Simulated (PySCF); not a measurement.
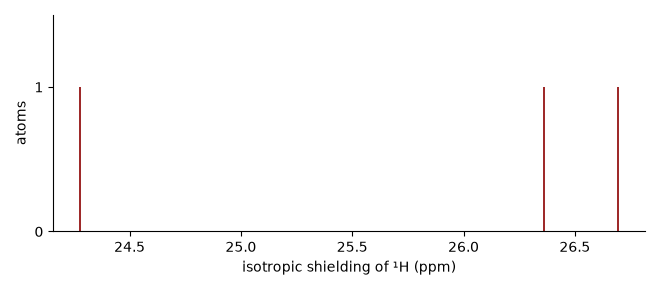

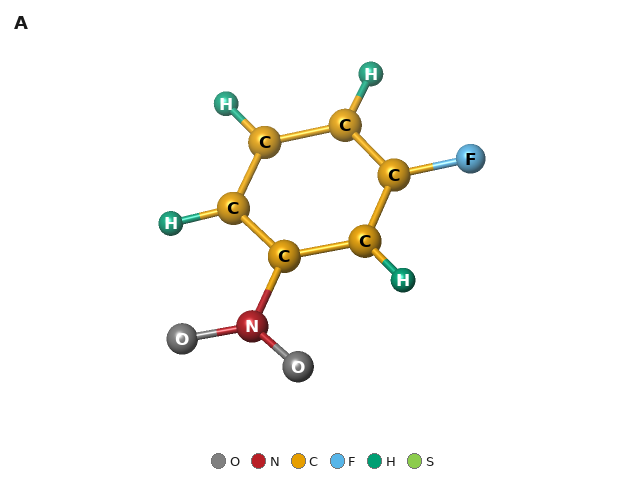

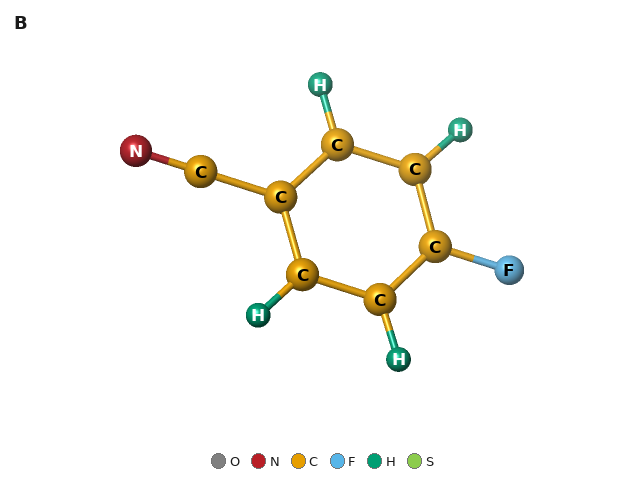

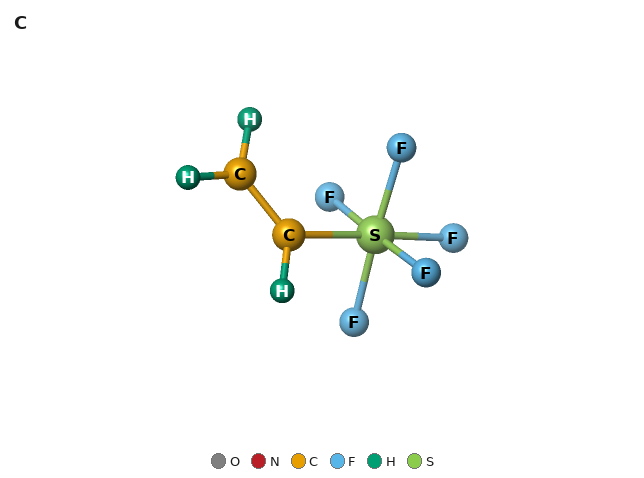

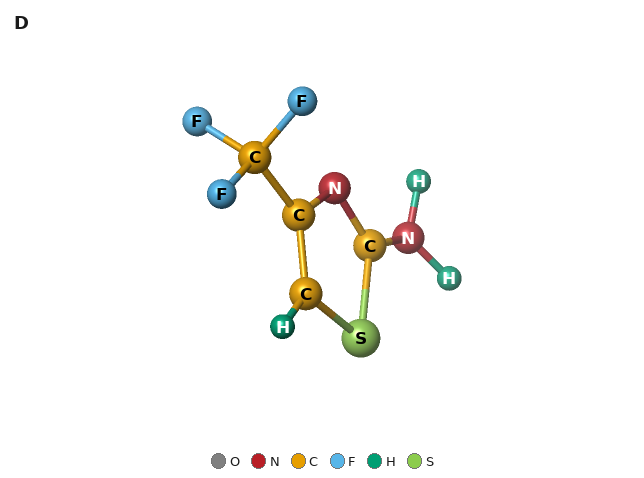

The sticks are computed shieldings of one of the molecules, for one fixed geometry (PBE0-D3(BJ)/def2-SVP) without averaging over rotations. Low shielding means a high chemical shift. Method: GIAO ωB97X-D/pcSseg-1 NMR shielding, non-relativistic, IEF-PCM chloroform (PySCF 2.14.0).

> Which molecule gives this pattern?

D, `Nc1nc(C(F)(F)F)cs1`. Its 3 H atoms give lines at 24.28, 26.36, 26.69 ppm.

Time and hardware: 4 timed runs behind this (wB97X-D/pcSseg-1 NMR shielding) took 32 to 63 s of wall time each, on one thread of Intel Xeon Platinum 8259CL (where recorded). Some shared hosts.
